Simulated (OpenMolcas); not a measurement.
## Excited-state calculation, with input and output: GeH4 (part 1 of 4)

The run: excited-state calculation of GeH4, SMILES [GeH4]. Method and program: CASPT2/ANO-RCC-VDZP, DKH2, PCM solvent heptane (OpenMolcas 26.06).

The geometry comes from this level: PBE0-D4/def2-TZVP.

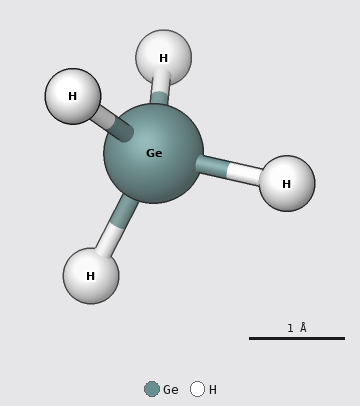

**Figure 1.** The input geometry (ball-and-stick view, seen at a tilt). Sticks mark near contacts.

### Input file
```
>>> EXPORT MOLCAS_PRINT=2

&gateway
 coord
 mol.xyz
 basis
 ANO-RCC-VDZP
 group
 NoSym
 rf-input
 PCM-Model
 Solvent=heptane
 End of RF-Input

&seward

&rasscf
 fileorb
 $CurrDir/step2.RasOrb
 spin
 1
 nactel
 6 0 0
 inactive
 15
 ras2
 5
 ciroot
 4 4 1
 orblisting
 Nothing
 orbappear
 Compact
 rfroot
 1

&caspt2
 xmultistate
 all
 dwms
 10
 dwtype
 2
 ipea
 0.25
 imaginary
 0.3
 rfpert
```

### File mol.xyz
```
5

Ge     0.000100     0.000100     0.000000
H      1.148100    -0.756300     0.680600
H     -1.238800    -0.030000     0.904200
H     -0.329200    -0.669100    -1.340600
H      0.419800     1.455400    -0.244100
```

Command:
```bash
export MOLCAS_MEM=1860
pymolcas step6.input > step6.log
```

### What the program printed
```
--- Start Module: gateway ---

                                              &GATEWAY

                       available to each process: 1.9 GB of memory, 1 thread

++    Symmetry information:
      ---------------------

                    Character Table for C1

                             E
                    a        1  x, y, xy, Rz, z, xz, Ry, yz, Rx, I
--

++    Basis set information:
      ----------------------

      Basis set label: GE.ANO-RCC...5S4P2D.

      Electronic valence basis set:
      ------------------
      Associated Effective Charge  32.000000 au
      Associated Actual Charge     32.000000 au
      Nuclear Model: Point charge

      Shell  nPrim  nBasis  Cartesian Spherical Contaminant
         s      20       5        X
         p      17       4        X
         d      11       2                 X

      Basis set label: H.ANO-RCC...2S1P.

      Electronic valence basis set:
      ------------------
      Associated Effective Charge   1.000000 au
      Associated Actual Charge      1.000000 au
      Nuclear Model: Point charge

      Shell  nPrim  nBasis  Cartesian Spherical Contaminant
         s       8       2        X
         p       4       1        X
--

++    Molecular structure info:
      -------------------------

                    ************************************************
                    **** Cartesian Coordinates / bohr, angstrom ****
                    ************************************************

     Center  Label                x              y              z                     x              y              z
        1      GE1              0.000189       0.000189       0.000000              0.000100       0.000100       0.000000
        2      H2               2.169595      -1.429200       1.286148              1.148100      -0.756300       0.680600
        3      H3              -2.340993      -0.056692       1.708690             -1.238800      -0.030000       0.904200
        4      H4              -0.622098      -1.264416      -2.533367             -0.329200      -0.669100      -1.340600
        5      H5               0.793307       2.750307      -0.461282              0.419800       1.455400      -0.244100

                    ***************************************
                    *    InterNuclear Distances / bohr    *
                    ***************************************

               1 GE1           2 H2            3 H3            4 H4            5 H5
    1 GE1      0.000000
    2 H2       2.898905        0.000000
    3 H3       2.898964        4.733679        0.000000
    4 H4       2.899037        4.733856        4.733735        0.000000
    5 H5       2.899132        4.734550        4.734117        4.734439        0.000000

                    *******************************************
                    *    InterNuclear Distances / angstrom    *
                    *******************************************

               1 GE1           2 H2            3 H3            4 H4            5 H5
    1 GE1      0.000000
    2 H2       1.534034        0.000000
    3 H3       1.534065        2.504955        0.000000
    4 H4       1.534104        2.505049        2.504985        0.000000
    5 H5       1.534155        2.505416        2.505187        2.505357        0.000000

                    **************************************
                    *    Valence Bond Angles / degree    *
                    **************************************
                          Atom centers                 Phi
                      2 H2       1 GE1      3 H3       109.46
                      2 H2       1 GE1      4 H4       109.47
                      2 H2       1 GE1      5 H5       109.49
                      3 H3       1 GE1      4 H4       109.46
                      3 H3       1 GE1      5 H5       109.47
                      4 H4       1 GE1      5 H5       109.48
--

            Nuclear Potential Energy             45.42042419 au

--- Stop Module: gateway /rc=_RC_ALL_IS_WELL_ ---

--- Start Module: seward ---

                                              &SEWARD

                       available to each process: 1.9 GB of memory, 1 thread

               SEWARD will generate:
                  Multipole Moment integrals up to order  2
                  Kinetic Energy integrals
                  Nuclear Attraction integrals (point charge)
                  One-Electron Hamiltonian integrals
                  Velocity integrals
                  Relativistic Douglas-Kroll-Hess integrals:
                    - Parametrization         : EXP
                    - DKH order of Hamiltonian: 2
                    - DKH order of Properties : 0
                         - multipole moment operators
                         - electric potential operators
                         - contact operators
                  Reaction Field integrals (PCM)
                  Orbital angular momentum around (  0.0002   0.0002   0.0000 )
                  Velocity quadrupole around (  0.0002   0.0002   0.0000 )
                  Atomic mean-field integrals
                  Two-Electron Repulsion integrals

                   Integrals are discarded if absolute value <: 1.00E-14
                   Integral cutoff threshold is set to       <: 1.00E-16

            Nuclear Potential Energy             45.42042419 au

      Basis set specifications :
      Symmetry species         a
      Basis functions           47

--- Stop Module: seward /rc=_RC_ALL_IS_WELL_ ---
--- Module seward spent 1 second ---

--- Start Module: rasscf ---

                                              &RASSCF

                       available to each process: 1.9 GB of memory, 1 thread

      Header of the ONEINT file:
      --------------------------

      OrdInt status: non-squared

      Cartesian coordinates in angstrom:
      -----------------------------------------------------
      No.  Label        X            Y            Z
      -----------------------------------------------------
       1   GE1        0.00010000   0.00010000   0.00000000
       2   H2         1.14810000  -0.75630000   0.68060000
       3   H3        -1.23880000  -0.03000000   0.90420000
       4   H4        -0.32920000  -0.66910000  -1.34060000
       5   H5         0.41980000   1.45540000  -0.24410000
      -----------------------------------------------------
      Nuclear repulsion energy =   45.42042419

++    Wave function specifications:
      -----------------------------

      Number of closed shell electrons          30
      Number of electrons in active shells       6
      Max number of holes in RAS1 space          0
      Max nr of electrons in RAS3 space          0
      Number of inactive orbitals               15
      Number of active orbitals                  5
      Number of secondary orbitals              27
      Spin quantum number                      0.0
      State symmetry                             1
--

++    Orbital specifications:
      -----------------------

      Symmetry species                           1
                                                 a
      Frozen orbitals                            0
      Inactive orbitals                         15
      Active orbitals                            5
      RAS1 orbitals                              0
      RAS2 orbitals                              5
      RAS3 orbitals                              0
      Secondary orbitals                        27
      Deleted orbitals                           0
      Number of basis functions                 47
--

++    CI expansion specifications:
      ----------------------------

      Number of CSFs                            50
      Number of spin combinations               55
      Number of determinants                   100
      Number of root(s) required                 4
      Root chosen for geometry opt.              4
      CI roots used                              1     2     3     4
      weights                                0.250 0.250 0.250 0.250
      highest root included in the CI            4
      max. size of the explicit Hamiltonian     50
--

++    Optimization specifications:
      ----------------------------

      RASSCF algorithm: Conventional
      Maximum number of macro iterations       200
      Maximum number of SX iterations          100
      Threshold for RASSCF energy            1.000E-08
      Threshold for max MO rotation          1.000E-01
      Threshold for max BLB element          1.000E-04
      Level shift parameter                  5.000E-01
      Make Quasi-Newton update

      Polarizable Continuum Model (PCM) activated
      Solvent: heptane
      Version: Dielectric
      Average area for surface element on the cavity boundary: 0.4000 angstrom^2
      Minimum radius for added spheres: 0.2000 angstrom
      Calculation type: equilibrium

      Reaction field from state:            1
--

      The MO-coefficients are taken from the file:
      step2.RasOrb
      Title: RASSCF average (pseudo-natural) orbitals

      Total molecular charge    0.00

      ************************************************************************************************************************
      *                                            Wave function control section                                             *
      ************************************************************************************************************************

                                         RASSCF iterations: Energy and convergence statistics
                                         ----------------------------------------------------

          iter iter root      energy       change     param      element    value   shift minimum  type update hh:mm:ss
 Nr of preliminary CI iterations:   1
      Total energies have been shifted. Add                -2000.00 au
        1   1    5    0   -99.07467026    0.00E+00   1.71E-04   18  36 1 -2.13E-04*  0.23   0.00    SX    NO    0:00:00
        2   1    4    0   -99.07467032   -6.19E-08*  1.06E-04   16  22 1  6.20E-05   0.23   0.00    SX    NO    0:00:00
        3   1    3    0   -99.07467029    3.38E-08*  7.88E-05   19  23 1 -3.40E-05   0.23   0.00    SX    NO    0:00:00
        4   1    4    0   -99.07467027    1.71E-08*  6.41E-05   19  23 1 -2.76E-05   0.23   0.00    SX    NO    0:00:00
        5   1    3    0   -99.07467026    7.53E-09   1.58E-04   19  23 1 -2.33E-05   0.23   0.09    QN   YES    0:00:00
      Convergence after  5 iterations
        6   1    3    0   -99.07467025    1.55E-08*  1.58E-04   19  23 1 -1.35E-05   0.23   0.09    QN   YES    0:00:00

      ************************************************************************************************************************
                                                      Wave function printout:
                       occupation of active orbitals, and spin coupling of open shells (u,d: Spin up or down)
      ************************************************************************************************************************

      Note: transformation to natural orbitals
      has been made, which may change the order of the CSFs.

      printout of CI-coefficients larger than  0.05 for root  1
      energy=   -2099.343152
      conf/sym  11111     Coeff  Weight
             1  22200  -0.99398 0.98800
             6  22002   0.10010 0.01002

      printout of CI-coefficients larger than  0.05 for root  2
      energy=   -2098.989091
      conf/sym  11111     Coeff  Weight
             2  22ud0   0.97999 0.96037
             3  22020  -0.06352 0.00403
             5  220ud   0.17826 0.03178

      printout of CI-coefficients larger than  0.05 for root  3
      energy=   -2098.983234
      conf/sym  11111     Coeff  Weight
             7  2u2d0   0.89704 0.80469
            14  2u0d2   0.08813 0.00777
            15  u22d0   0.41915 0.17568
            29  ud220  -0.05541 0.00307

      printout of CI-coefficients larger than  0.05 for root  4
      energy=   -2098.983203
      conf/sym  11111     Coeff  Weight
             7  2u2d0   0.41915 0.17568
            15  u22d0  -0.89704 0.80468
            22  u20d2  -0.08813 0.00777

      Natural orbitals and occupation numbers for root  1
      sym 1:   1.999530   1.999531   1.977411   0.000778   0.022750

      Natural orbitals and occupation numbers for root  2
      sym 1:   1.998154   1.998158   0.917786   1.084292   0.001611

      Natural orbitals and occupation numbers for root  3
      sym 1:   1.997895   0.956686   1.978337   1.045684   0.021398

      Natural orbitals and occupation numbers for root  4
      sym 1:   0.966963   1.998751   1.978334   1.034552   0.021400

      ************************************************************************************************************************
      *                                                    Final results                                                     *
      ************************************************************************************************************************

++    Final optimization conditions:
      ------------------------------

      Average CI energy                           -2099.07467025
      RASSCF energy for state  4                  -2098.98320305
      Super-CI energy                                -0.00000000
      RASSCF energy change                            0.00000002
      Max change in MO coefficients               2.169E-04
      Max non-diagonal density matrix element     1.579E-04
      Maximum BLB matrix element                 -1.354E-05
      (orbital pair  19,  23 in symmetry   1)
      Norm of electronic gradient            4.809E-01
--

      Final state energy(ies):
      ------------------------

::    RASSCF root number  1 Total energy:  -2099.34315239
::    RASSCF root number  2 Total energy:  -2098.98909123
::    RASSCF root number  3 Total energy:  -2098.98323432
::    RASSCF root number  4 Total energy:  -2098.98320305
      Von Neumann Entropy (Root   1) =  0.09475

      Mulliken population analysis for root number:  1
      -----------------------------------------------

++    Molecular charges:
      ------------------

      Mulliken charges per centre
      ---------------------------

                GE1     H2      H3      H4      H5
      Total   31.1479  1.2172  1.2004  1.2172  1.2172

      N-E      0.8521 -0.2172 -0.2004 -0.2172 -0.2172

      Total electronic charge=   36.000000

      Total            charge=   -0.000000
--

      Expectation values of various properties for root number:  1
      -----------------------------------------------------------

++    Molecular properties:
      ---------------------

      Charge (e):
                      =   -0.0000
      Dipole Moment (debye):
      Origin of the operator (angstrom)=    0.0001    0.0001    0.0000
                   X=  3.5046E-02               Y=  1.2897E-03               Z= -2.5236E-02           Total=  4.3205E-02
      Quadrupole Moment (debye*angstrom):
      Origin of the operator (angstrom)=    0.0001    0.0001    0.0000
                  XX= -2.0553E+01              XY=  9.9532E-04              XZ= -2.9265E-02              YY= -2.0592E+01
                  YZ= -8.8946E-04              ZZ= -2.0572E+01
      In traceless form (debye*angstrom)
                  XX=  2.9316E-02              XY=  1.4930E-03              XZ= -4.3898E-02              YY= -3.0245E-02
                  YZ= -1.3342E-03              ZZ=  9.2871E-04
--

      LoProp population analysis for root number:  1
      -----------------------------------------------

++    LoProp analysis:
      ----------------

++    Static properties:
      ------------------
```

Cost: the OpenMolcas run behind this (5 atoms in its input) took 5.7 s (wall time) on one thread of Intel Xeon 6975P-C (Granite Rapids). The host was shared with other jobs, which can slow a run.
